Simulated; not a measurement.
**AlBH4S: vertical and adiabatic energies of changing the electron count**

The task is vertical and adiabatic energies of changing the electron count, for AlBH4S. SMILES: B[S][AlH2].

All numbers are computed with the Python package of the program. Level of theory: CAM-B3LYP/def2-SVP.

### Step 1. The structure

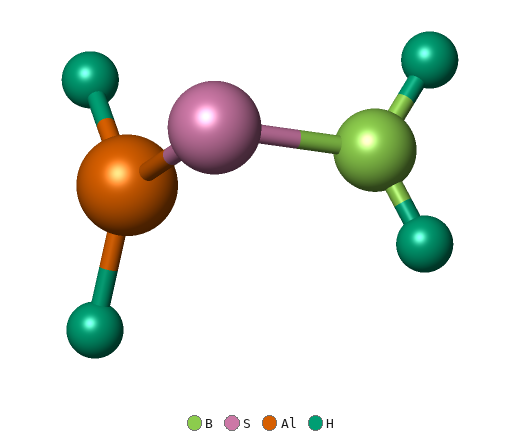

The starting structure, viewed from a chosen angle; boron green, sulfur pink, aluminium orange, hydrogen teal.

Input file albh4s.xyz:

```xyz
7

B    -1.38250    0.24250   -0.45710
S     0.18180    0.66640   -1.35360
Al    1.37780   -0.23040    0.31470
H    -1.90180   -0.73330   -0.65770
H    -1.89980    1.07270    0.25190
H     1.77920   -1.76960    0.30090
H     1.90650    0.68370    1.55540
```

### Step 2. The script

adiabatic_albh4s.py reads:

```python
import itertools
import warnings

import dft as az
from ase.data import atomic_numbers, covalent_radii
import numpy as np


def main() -> None:
    warnings.simplefilter("ignore", az.DeckWarning)

    geometry = az.Crystal.molecule_from_extxyz("albh4s.xyz")

    base = geometry.calculation().basis(gaussian="def2-SVP").functional("CAM-B3LYP")
    symbols = [site.symbol for site in geometry.cartesian_sites]
    start = np.array([site.position_ang for site in geometry.cartesian_sites], dtype=float)
    rep = base.relax(force_tolerance=0.01, max_steps=100).run(threads=1).report
    end = np.array(rep["positions_ang"])

    minimum = az.Crystal.molecule()
    for symbol, place in zip(symbols, end):
        minimum = minimum.atom(symbol, place.tolist())
    ion = (
        minimum.calculation()
        .basis(gaussian="def2-SVP")
        .functional("CAM-B3LYP")
        .charge(1)
        .spin("collinear", total=1)
    )
    vertical = ion.run(threads=1).report
    settled = ion.relax(force_tolerance=0.01, max_steps=80).run(threads=1).report
    print(f"vertical ionisation energy   {vertical['free_energy_ev'] - rep['free_energy_ev']:.3f} eV")
    print(f"adiabatic, no zero point     {settled['free_energy_ev'] - rep['free_energy_ev']:.3f} eV")
    print(f"relaxation energy of the ion {vertical['free_energy_ev'] - settled['free_energy_ev']:.3f} eV")
    ionised = np.array(settled["positions_ang"])
    radius = [covalent_radii[atomic_numbers[s]] for s in symbols]
    span = lambda where, i, j: np.linalg.norm(where[i] - where[j])
    bonded = [(i, j) for i, j in itertools.combinations(range(len(symbols)), 2) if min(span(end, i, j), span(ionised, i, j)) < 1.2 * (radius[i] + radius[j])]
    print("pair        before    after (A)")
    for i, j in bonded:
        print(f"{symbols[i]}{i}-{symbols[j]}{j}".ljust(10), f"{span(end, i, j):8.4f} {span(ionised, i, j):8.4f}")


if __name__ == "__main__":
    main()
```

### Step 3. The input behind the calls

The package turns the script's settings into the engine's input (first run):

```yaml
crystal:
  periodic: [false, false, false]
  atoms:
    - { symbol: B, position_ang: [-1.3825, 0.2425, -0.4571] }
    - { symbol: S, position_ang: [0.1818, 0.6664, -1.3536] }
    - { symbol: Al, position_ang: [1.3778, -0.2304, 0.3147] }
    - { symbol: H, position_ang: [-1.9018, -0.7333, -0.6577] }
    - { symbol: H, position_ang: [-1.8998, 1.0727, 0.2519] }
    - { symbol: H, position_ang: [1.7792, -1.7696, 0.3009] }
    - { symbol: H, position_ang: [1.9065, 0.6837, 1.5554] }
basis:
  gaussian:
    orbitals: def2-SVP
hamiltonian:
  xc: cam_b3lyp
relax:
  f_tol: 0.01
  max_steps: 100
```

### Step 4. Launch

Run with:

```bash
$ python adiabatic_albh4s.py
```

The log of the run:

```text
vertical ionisation energy   10.408 eV
adiabatic, no zero point     9.472 eV
relaxation energy of the ion 0.935 eV
pair        before    after (A)
B0-S1        1.7901   1.7918
B0-H3        1.2036   1.2025
B0-H4        1.2026   1.2027
S1-Al2       2.2073   2.4190
Al2-H5       1.5736   1.5553
Al2-H6       1.5759   1.5551
```

It took 3.3 min on 1 thread of Arm Neoverse V1, shared host; peak memory 0.27 GiB.

### Step 5. Inputs of later runs

The engine's inputs for the other runs:

Run 2, against run 1:

```diff
@@ -4,7 +4,7 @@
-    - { symbol: B, position_ang: [-1.3825, 0.2425, -0.4571] }
-    - { symbol: S, position_ang: [0.1818, 0.6664, -1.3536] }
-    - { symbol: Al, position_ang: [1.3778, -0.2304, 0.3147] }
-    - { symbol: H, position_ang: [-1.9018, -0.7333, -0.6577] }
-    - { symbol: H, position_ang: [-1.8998, 1.0727, 0.2519] }
-    - { symbol: H, position_ang: [1.7792, -1.7696, 0.3009] }
-    - { symbol: H, position_ang: [1.9065, 0.6837, 1.5554] }
+    - { symbol: B, position_ang: [-1.4489926091415986, 0.27316120514486, -0.5081302996412916] }
+    - { symbol: S, position_ang: [-0.04724995327805248, 1.3091533196154672, -0.10039037533743053] }
+    - { symbol: Al, position_ang: [1.457534284446583, -0.1950625033000382, 0.48696116317538235] }
+    - { symbol: H, position_ang: [-1.3972967666070213, -0.9259107272492871, -0.41771049069873234] }
+    - { symbol: H, position_ang: [-2.450629405400536, 0.8280358542354117, -0.8756397676806553] }
+    - { symbol: H, position_ang: [1.0838894563093966, -1.7231310907651038, 0.4455549426102775] }
+    - { symbol: H, position_ang: [2.863944993671229, 0.36575394231869013, 0.9238548275724509] }
@@ -16,3 +16,4 @@
-relax:
-  f_tol: 0.01
-  max_steps: 100
+magnetization:
+  spin_polarized: true
+  initial_magnetization: 1.0
+total_charge: 1.0
```

Run 3, against run 1:

```diff
@@ -4,7 +4,7 @@
-    - { symbol: B, position_ang: [-1.3825, 0.2425, -0.4571] }
-    - { symbol: S, position_ang: [0.1818, 0.6664, -1.3536] }
-    - { symbol: Al, position_ang: [1.3778, -0.2304, 0.3147] }
-    - { symbol: H, position_ang: [-1.9018, -0.7333, -0.6577] }
-    - { symbol: H, position_ang: [-1.8998, 1.0727, 0.2519] }
-    - { symbol: H, position_ang: [1.7792, -1.7696, 0.3009] }
-    - { symbol: H, position_ang: [1.9065, 0.6837, 1.5554] }
+    - { symbol: B, position_ang: [-1.4489926091415986, 0.27316120514486, -0.5081302996412916] }
+    - { symbol: S, position_ang: [-0.04724995327805248, 1.3091533196154672, -0.10039037533743053] }
+    - { symbol: Al, position_ang: [1.457534284446583, -0.1950625033000382, 0.48696116317538235] }
+    - { symbol: H, position_ang: [-1.3972967666070213, -0.9259107272492871, -0.41771049069873234] }
+    - { symbol: H, position_ang: [-2.450629405400536, 0.8280358542354117, -0.8756397676806553] }
+    - { symbol: H, position_ang: [1.0838894563093966, -1.7231310907651038, 0.4455549426102775] }
+    - { symbol: H, position_ang: [2.863944993671229, 0.36575394231869013, 0.9238548275724509] }
@@ -15,0 +16,4 @@
+magnetization:
+  spin_polarized: true
+  initial_magnetization: 1.0
+total_charge: 1.0
@@ -18 +22 @@
-  max_steps: 100
+  max_steps: 80
```

### Step 6. What each run gave

One row for each of the 3 runs:

```csv
run,kind of run,system,unpaired or total moment,energy (eV),<S²>,SCF cycles in all,CPU time (s)
1,relaxation,AlBH4S,not set,-18168.2281,0.00,142,48
2,single point,"AlBH4S, charge +1",1,-18157.8206,0.76,60,9.5
3,relaxation,"AlBH4S, charge +1",1,-18158.7559,0.75,286,140
```

Totals carry meaning only in balanced differences at one level of theory.

### Step 7. Path of the relaxation of run 1

The steps of the relaxation:

| step | energy from step 1 (eV) | largest force component (eV/Å) |
| --- | --- | --- |
| 1 | 0.0000 | 2.4620 |
| 2 | 0.0705 | 1.5324 |
| 3 | -0.1404 | 0.8433 |
| 4 | -0.1846 | 0.3360 |
| 5 | -0.2302 | 0.2624 |
| 6 | -0.3132 | 0.6713 |
| 7 | -0.4280 | 1.0488 |
| 8 | -0.5489 | 0.9774 |
| 9 | -0.6283 | 1.0220 |
| 10 | -0.7050 | 0.8929 |
| 11 | -0.7877 | 0.5318 |
| 12 | -0.8013 | 0.6055 |
| 13 | -0.8369 | 0.1483 |
| 14 | -0.8414 | 0.1587 |
| 15 | -0.8447 | 0.0181 |
| 16 | -0.8449 | 0.0048 |
| 17 | -0.8449 | 0.0075 |

Step 1 is the start. Step 2 was tried and not accepted.

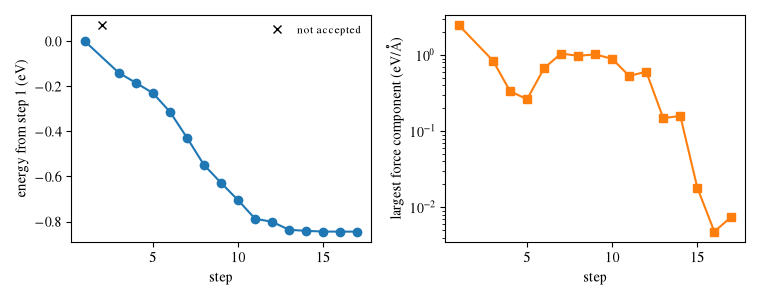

Energy and largest force along the relaxation.

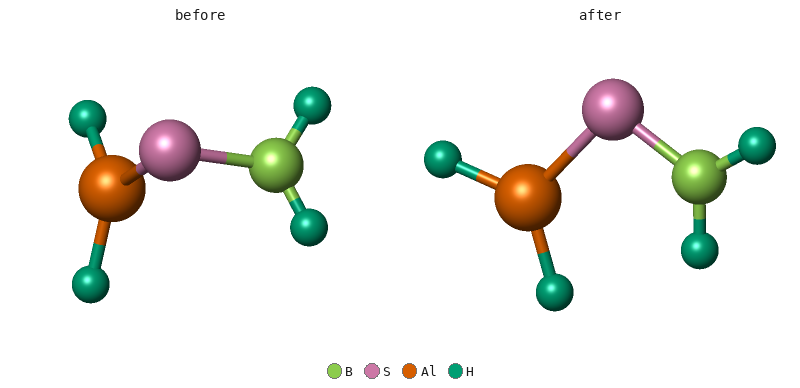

Before and after, at one scale.

Before: Bond lengths: B1–S2 1.852 Å, S2–Al3 2.240 Å, B1–H4 1.123 Å, B1–H5 1.208 Å, Al3–H6 1.591 Å, Al3–H7 1.629 Å. Angles: B1–S2–Al3 89.9°, S2–B1–H4 120.2°, S2–B1–H5 119.2°, H4–B1–H5 120.2°, S2–Al3–H6 121.0°, S2–Al3–H7 121.1°, H6–Al3–H7 117.9°.

After: Bond lengths: B1–S2 1.790 Å, S2–Al3 2.207 Å, B1–H4 1.204 Å, B1–H5 1.203 Å, Al3–H6 1.574 Å, Al3–H7 1.576 Å. Angles: B1–S2–Al3 101.5°, S2–B1–H4 121.7°, S2–B1–H5 117.1°, H4–B1–H5 121.2°, S2–Al3–H6 119.5°, S2–Al3–H7 116.1°, H6–Al3–H7 124.4°.

### Step 8. The relaxation of run 3, step by step

The steps of the relaxation:

| step | energy from step 1 (eV) | largest force component (eV/Å) |
| --- | --- | --- |
| 1 | 0.0000 | 2.3521 |
| 2 | -0.4854 | 1.0591 |
| 3 | -0.6561 | 0.4273 |
| 4 | -0.6943 | 0.1717 |
| 5 | -0.7124 | 0.1409 |
| 6 | -0.6586 | 1.1068 |
| 7 | -0.7348 | 0.1579 |
| 8 | -0.7593 | 0.1846 |
| 9 | -0.7947 | 0.2731 |
| 10 | -0.8424 | 0.4016 |
| 11 | -0.8731 | 0.5312 |
| 12 | -0.8990 | 0.3921 |
| 13 | -0.9253 | 0.1323 |
| 14 | -0.9188 | 0.2639 |
| 15 | -0.9311 | 0.0449 |
| 16 | -0.9319 | 0.0280 |
| 17 | -0.9323 | 0.0606 |
| 18 | -0.9326 | 0.0677 |
| 19 | -0.9340 | 0.0248 |
| 20 | -0.9347 | 0.0402 |
| 21 | -0.9349 | 0.0476 |
| 22 | -0.9348 | 0.0433 |
| 23 | -0.9351 | 0.0337 |
| 24 | -0.9351 | 0.0558 |
| 25 | -0.9352 | 0.0363 |
| 26 | -0.9352 | 0.0322 |
| 27 | -0.9353 | 0.0229 |
| 28 | -0.9353 | 0.0157 |
| 29 | -0.9353 | 0.0092 |
| 30 | -0.9353 | 0.0078 |
| 31 | -0.9353 | 0.0291 |
| 32 | -0.9354 | 0.0055 |

Step 1 is the start. Steps 6, 14, 22, 31 were tried and not accepted.

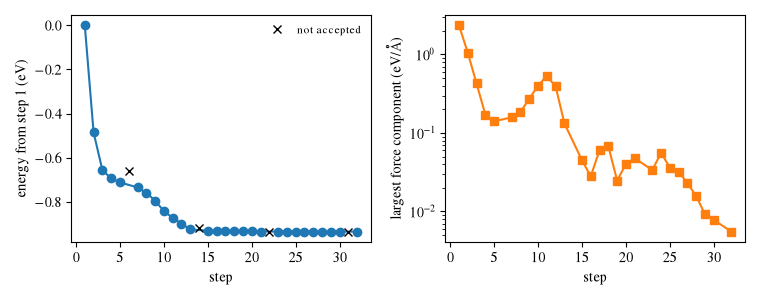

Energy and largest force along the relaxation.

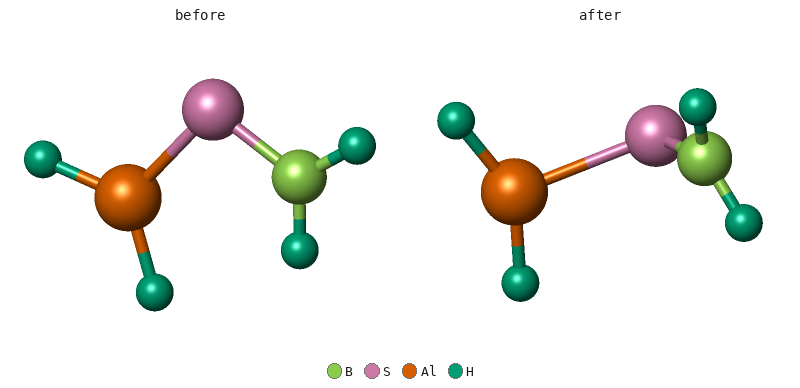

Before and after, at one scale.

Before: Bond lengths: B1–S2 1.790 Å, S2–Al3 2.207 Å, B1–H4 1.204 Å, B1–H5 1.203 Å, Al3–H6 1.574 Å, Al3–H7 1.576 Å. Angles: B1–S2–Al3 101.5°, S2–B1–H4 121.7°, S2–B1–H5 117.1°, H4–B1–H5 121.2°, S2–Al3–H6 119.5°, S2–Al3–H7 116.1°, H6–Al3–H7 124.4°.

After: Bond lengths: B1–S2 1.792 Å, S2–Al3 2.419 Å, B1–H4 1.203 Å, B1–H5 1.203 Å, Al3–H6 1.555 Å, Al3–H7 1.555 Å. Angles: B1–S2–Al3 109.2°, S2–B1–H4 117.4°, S2–B1–H5 117.5°, H4–B1–H5 125.0°, S2–Al3–H6 106.6°, S2–Al3–H7 106.6°, H6–Al3–H7 146.8°.

### Step 9. What came out

| quantity | value |
| --- | --- |
| vertical ionisation energy | 10.408 eV |
| adiabatic ionisation energy, no zero point | 9.472 eV |
| runs compared | 3 |

In words: The ionisation energy is a difference of two total energies at the neutral geometry; letting the ion relax lowers it by 0.94 eV. In CPU time, run 3 cost about 15 times as much as run 2. Run 1: After 15 moves the largest shift is 1.427 Å, of atom 2 (S). So large a move can change the bonding: the results belong to the relaxed structure. Run 3: After 27 moves the largest shift is 1.485 Å, of atom 2 (S). The energies are electronic: no zero-point or thermal terms, and the basis set is short of its limit. The product may relax into another structure. Each relaxation finds its nearest minimum, which needn't be the lowest.
